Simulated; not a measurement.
# Electron scattering at the Σ11 (113) boundary in fcc Pt with Zr (substitutional), part 2 of 2

Aim: the relaxed structure and the specific resistance of the Σ11 (113) boundary in fcc Pt with Zr (substitutional).

unnamed code; plane-wave DFT, PBE, PAW files; relaxation of a bicrystal slab with its lowest layers held; PAW set soft_1 (the session's first sound run).

So far. Step 2 (Relaxing the bicrystal): The largest force component on a free atom ends at 0.029 eV/Å, under the tolerance of 0.03, after 6 steps.

## 3. Transmission across the boundary

This step: plane-wave DFT, PBE, PAW files; ballistic transport by layer matching (Landauer), zero bias; boundary relaxed in a short slab, bulk layers laid on; PAW set soft_1.

System of this step: Σ11 (113) boundary in fcc Pt with Zr (substitutional). The cell holds 38 atoms: 37 Pt and 1 Zr. Cell: a = 2.773 Å, b = 4.803 Å, c = 52.502 Å, α = 90.0°, β = 90.0°, γ = 73.2°. It derives from Pt. Regions: lower grain, 15 atoms (15 Pt); boundary, 11 atoms (10 Pt and 1 Zr); upper grain, 12 atoms (12 Pt). Vacuum lies along c.

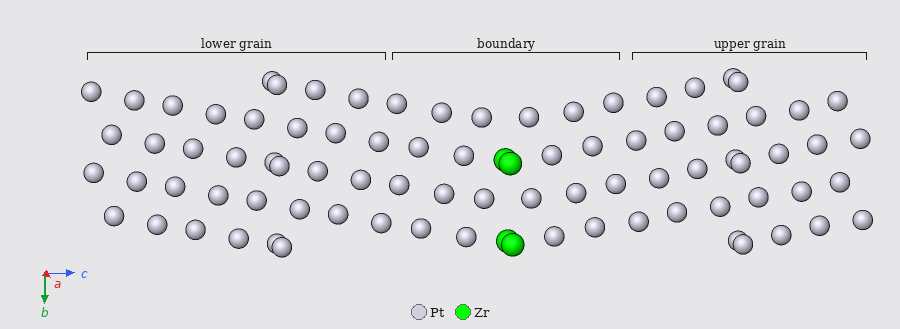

The cell of this step (platinum light grey, zirconium green). 1×2×1 cells are drawn. Some periodic images of atoms are drawn too.

Input file input.yaml:

```yaml
crystal:
  lattice:
    - [2.7731313745, 0.0, 0.0]
    - [1.3865656872, 4.5987181317, 0.0]
    - [0.0, 0.0, 52.5020819148]
  atoms:
    - { symbol: Pt, position: [5.4545454544, -10.9090909091, 0.0761874549] }
    - { symbol: Pt, position: [5.1818181817, -10.3636363637, 0.0987097464] }
    - { symbol: Pt, position: [4.909090909, -9.8181818182, 0.1212320379] }
    - { symbol: Pt, position: [4.6363636363, -9.2727272728, 0.1437543293] }
    - { symbol: Pt, position: [4.3636363635, -8.7272727273, 0.1662766208] }
    - { symbol: Pt, position: [4.0909090908, -8.1818181818, 0.1887989122] }
    - { symbol: Pt, position: [3.8181818181, -7.6363636364, 0.2113212037] }
    - { symbol: Pt, position: [3.5454545454, -7.0909090909, 0.2338434952] }
    - { symbol: Pt, position: [3.2727272727, -6.5454545455, 0.2563657866] }
    - { symbol: Pt, position: [3.0, -6.0, 0.2788880781] }
    - { symbol: Pt, position: [2.7272727272, -5.4545454546, 0.3014103695] }
    - { symbol: Pt, position: [2.4545454545, -4.9090909091, 0.323932661] }
    - { symbol: Pt, position: [2.1818181818, -4.3636363637, 0.3464549525] }
    - { symbol: Pt, position: [1.9090909091, -3.8181818182, 0.3689772439] }
    - { symbol: Pt, position: [1.6363636364, -3.2727272728, 0.3914995354] }
    - { symbol: Pt, position: [0.3636363636, 0.2727272727, 0.4140218269] }
    - { symbol: Pt, position: [0.08893024, 0.82213952, 0.4381117937] }
    - { symbol: Pt, position: [0.8169638737, 0.3660722526, 0.4609497223] }
    - { symbol: Pt, position: [0.5442976305, 0.9114047391, 0.4855357274] }
    - { symbol: Pt, position: [0.2734655249, 0.4530689502, 0.5078964078] }
    - { symbol: Zr, position: [0.0048354559, -0.0096709119, 0.5341043557] }
    - { symbol: Pt, position: [0.273013795, 0.45397241, 0.5601402871] }
    - { symbol: Pt, position: [0.5441252343, 0.9117495313, 0.5828034103] }
    - { symbol: Pt, position: [0.8159252203, 0.3681495594, 0.6068931794] }
    - { symbol: Pt, position: [0.0876919686, 0.8246160627, 0.6304140515] }
    - { symbol: Pt, position: [0.359747985, 0.28050403, 0.6535450475] }
    - { symbol: Pt, position: [1.6324752577, -3.2649505154, 0.676067339] }
    - { symbol: Pt, position: [1.9052025304, -3.8104050609, 0.6985896305] }
    - { symbol: Pt, position: [2.1779298031, -4.3558596063, 0.7211119219] }
    - { symbol: Pt, position: [2.4506570759, -4.9013141518, 0.7436342134] }
    - { symbol: Pt, position: [2.7233843486, -5.4467686973, 0.7661565048] }
    - { symbol: Pt, position: [2.9961116213, -5.9922232427, 0.7886787963] }
    - { symbol: Pt, position: [3.268838894, -6.5376777882, 0.8112010878] }
    - { symbol: Pt, position: [3.5415661667, -7.0831323336, 0.8337233792] }
    - { symbol: Pt, position: [3.8142934394, -7.6285868791, 0.8562456707] }
    - { symbol: Pt, position: [4.0870207122, -8.1740414245, 0.8787679621] }
    - { symbol: Pt, position: [4.3597479849, -8.71949597, 0.9012902536] }
    - { symbol: Pt, position: [4.6324752576, -9.2649505154, 0.9238125451] }
kpoints:
  mp_grid: { grid: [10, 10, 1] }
hamiltonian:
  xc: pbe
  pseudopotentials: { kind: paw, paw: { folder: soft_1 } }
scf:
  occupations: { method: fermi_dirac, width: 0.1 }
output:
  transmission:
    leads: [[8, 9], [30, 31]]
    kmesh: [24, 24]
    e_range: [-0.1, 0.1]
    de: 0.05
  write_potential: true
  write_density: true
  volumetric_format: npy
  elf: true
```

Command:

```bash
$ dft run input.yaml --threads 4 --pin off --max-ram 15360MiB --backend cpu --events-out ev --progress --plain --runs-dir out
```

Numbers of over 12 decimals in the logs are rounded to 6 here.

Output:

```text
[...]
Crystal: 38 atoms, lattice volume = 669.551 Å³
Basis set: ecut = 420 eV, 13001 PW (Γ)
Bands: 407, of which v1, the nominal top of the filled ones, is band 339 counted from 1 (338 counted from 0)
Symmetry: 2 space group operations
[...]
k-points: 31 of 100 (time reversal used)
[...]
SCF iter   1: F=—  HF=-467615.456192 eV  |F-HF|=—  |Δ(HF+E_count)|=         —  Δρ=9.14e-2  dr2=4.94e2  ethr=3.10e-3  ⟨swp⟩=6.0  Hψ=42779  notcnv=0  defer=654
[...]
SCF iter  13: F=-467598.207658 eV  HF=-467598.207659 eV  |F-HF|=3.50e-8  |Δ(HF+E_count)|=   6.29e-9  Δρ=1.18e-6  dr2=3.67e-8  ethr=1.47e-11  ⟨swp⟩=11.3  Hψ=43758  notcnv=0
SCF 1 converged in 13 iterations: F = -467598.207658 eV  dr2 = 3.67e-8
[...]
transmission: 1131 of 11304 steps passed
transmission: 2261 of 11304 steps passed
[...]
transmission: 11304 of 11304 steps passed
WARN: The output density's exchange-correlation potential varies sharply where the density is thin. Do not read a vacuum level from v_tot or v_xc, or from such a field of the output density. On a cell that repeats whose density bears no net charge and no dipole along the vacuum's axis use v_es (v_loc + v_h of the components); under efield.dipole_correction with no amplitude use v_es + v_field, which holds any externa [...]
SCF converged after 13 iterations
Free energy (F): -467598.207658 eV
[...]
Internal energy: -467596.243208 eV  (E = F + TS)
E sigma→0 (E₀):  -467597.225433 eV
Entropy (-TS):   -1.964450 eV (-51.696 meV/atom)
Fermi energy:    19.212128 eV
[...]
--- Band table (eV; the first three rows and the last of 31) ---
  k-point 0: bands = [... 335 lower, 18.8263, 18.8589, 18.9214, 18.9233, 18.9457, 18.9894, 19.0532, 19.0763, ... 64 higher]
  k-point 1: bands = [... 335 lower, 18.8683, 18.9069, 18.9385, 18.9684, 18.9872, 19.0014, 19.0145, 19.0777, ... 64 higher]
  k-point 2: bands = [... 335 lower, 18.6930, 18.7529, 18.7861, 18.8365, 18.8971, 18.9261, 19.0028, 19.0163, ... 64 higher]
  k-point 30: bands = [... 335 lower, 19.7094, 19.7106, 19.8526, 20.2096, 20.6848, 20.7883, 20.8532, 20.9875, ... 64 higher]
--- Transmission ---
  basis      : 111 plane waves across, 72 finite elements along
  points     : 157, standing for a mesh of 24 x 24
  energies   : 5 from -0.100000 to 0.100000 eV about the Fermi level, 0.050000 eV apart; the leads are filled to 0.000000 eV, and channels, transmission and decay are at 0.000000 eV
  crystal 0  : Pt2, at the sites [8, 9], period 2.3649 Å, over 18.92 Å; its Hamiltonian steps by up to 8.2 meV
    offset         : up to 0.0000 Å between an atom of the period and one for which it stands
    channels       : 3.498264e0 a spin
    conductance    : none, the energies end too early or step too widely for 300 K: set another output.transmission.e_range or a lower de, or, where they end at an eighth of basis.ecutwfc, a higher one
[...]
channels       : 3.498264e0 a spin
[...]
junction   : crystal 0 to crystal 1, 12.87 to 39.63 Å
    transmission   : 7.229535e-1 a spin
[...]
```

It took 21 min on 4 threads of Arm Neoverse V1, shared host; peak memory 11 GiB; 79 min of CPU time.

Numbers from this step:

* free energy: -467598.2077 eV
* energy at zero smearing: -467597.2254 eV
* Fermi energy: 19.21 eV
* cell area: 12.75 Å²
* transmission per spin nearest the Fermi level: 0.7230
* open channels per spin nearest the Fermi level: 3.498
* open channels per spin, upper lead: 3.498
* step of the lead's potential: 8.2 meV
* step of the upper lead's potential: 9 meV

Per spin. The transmission, zone mean by energy, zero at the Fermi level:

| energy (eV) | transmission, zone mean |
| --- | --- |
| -0.1000 | 0.871 |
| -0.0500 | 0.803 |
| 0.0000 | 0.723 |
| 0.0500 | 0.686 |
| 0.1000 | 0.656 |

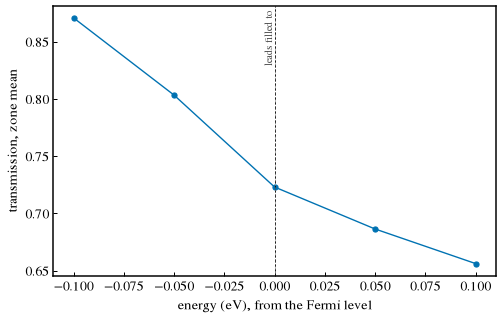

Transmission, zone mean against energy.

Per spin. Open channels, zone mean against energy, zero at the Fermi level:

| energy (eV) | lead | upper lead |
| --- | --- | --- |
| -0.1000 | 3.94 | 3.93 |
| -0.0500 | 3.82 | 3.82 |
| 0.0000 | 3.50 | 3.50 |
| 0.0500 | 3.03 | 3.03 |
| 0.1000 | 2.75 | 2.73 |

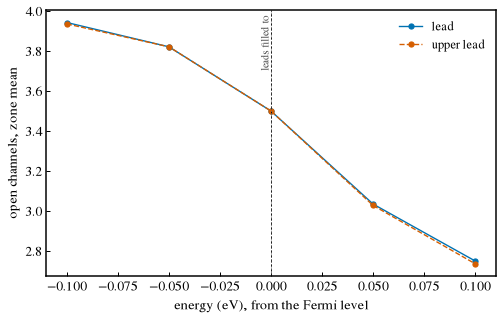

Open channels, zone mean against energy.

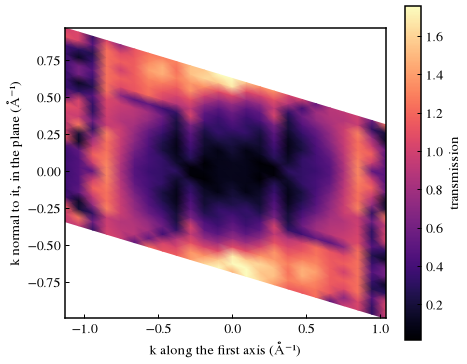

Transmission over k1 and k2. At 0.0000 eV from the Fermi level.

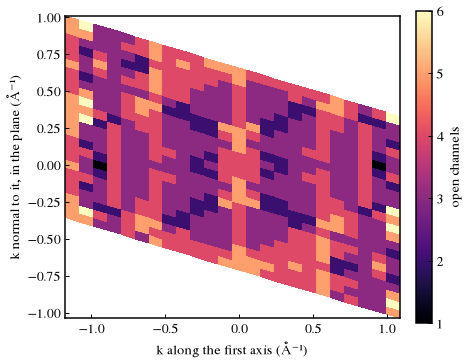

Open channels over k1 and k2. At 0.0000 eV from the Fermi level.

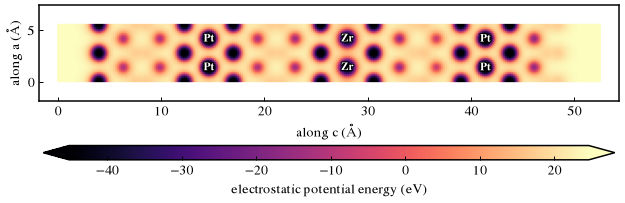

Electrostatic potential energy in the ca plane at fractional y = 0.000, with atoms of Pt and Zr within 0.2 Å of it. With pseudopotentials it is smooth inside the atoms' cores, unlike the true potential. The map starts off the cell's origin, so that atoms lie inside it.

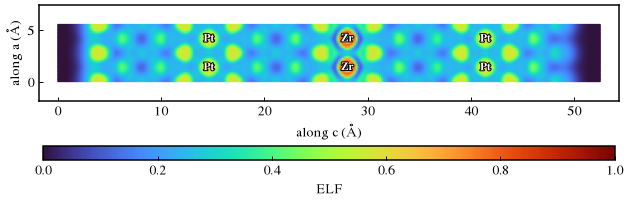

ELF in the ca plane at fractional y = 0.000, with atoms of Pt and Zr within 0.2 Å of it. It is the smooth field of the valence electrons, not physical close to the nuclei. The map starts off the cell's origin, so that atoms lie inside it.

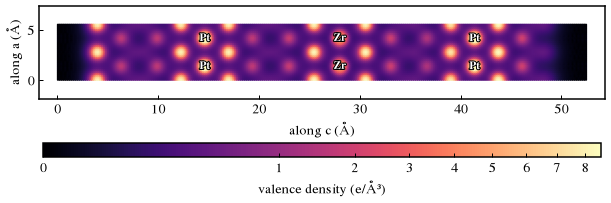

Valence density in the ca plane at fractional y = 0.000, with atoms of Pt and Zr within 0.2 Å of it. It is the smooth field of the valence electrons, not physical close to the nuclei. The map starts off the cell's origin, so that atoms lie inside it. The colour scale is stretched toward low values.

Over the solved energies the transmission per spin lies between 0.656 and 0.871, out of 3.41 channels of the lead on average (up to 3.94).

## 4. Specific resistance

This step: plane-wave DFT, PBE, PAW files; ballistic transport by layer matching (Landauer), zero bias; specific resistance of the boundary; PAW set soft_1.

Numbers from this step:

```
area resistance                      : 1.717 fΩ m²
T over the leads' mean channel count : 0.2196
```

Averaged over the energies near the Fermi level, 22.0 % of the channels pass, which makes 1.72 fΩ m².

By hand, with T and the leads' channels N averaged over the energies near the Fermi level: RA = A (h/2e²)(1/T − ½[1/N₁ + 1/N₂]) = 12.75×10⁻²⁰ m² × 12 906 Ω × (1/0.7479 − ½[1/3.408 + 1/3.402]) = 1.72 fΩ m².

## 5. What came out

```
specific resistance of the boundary : 1.72 fΩ m²
share of channels that pass         : 0.220
```

**Reading.** The boundary has a specific resistance of 1.7 fΩ m². The boundary reflects 78 % of the channels; 1.7 fΩ m² is 17×10⁻¹² Ω·cm². That equals the resistance of 16 nm of bulk Pt at 300 K (measured 10.8 µΩ cm, CRC Handbook of Chemistry and Physics, 84th ed., 2003, Electrical Resistivity of Pure Metals). One Zr in 12.8 Å² of boundary is a high coverage. Each plane of this narrow cell holds one atom, so the solute fills a whole plane. One starting structure was relaxed; another shift or atom count at the boundary may lie lower. Spin-orbit coupling is left out, which matters for Pt.

[Logs are printed without paths, hosts, clocks, repeated set-up lines and the standing remarks that a program may print on its own settings, such as how far it seeks lower states.]

[Hosts, paths, dates, database ids (printed as entryN), source tags and the programs' standing remarks are cut or masked in the printed files.]
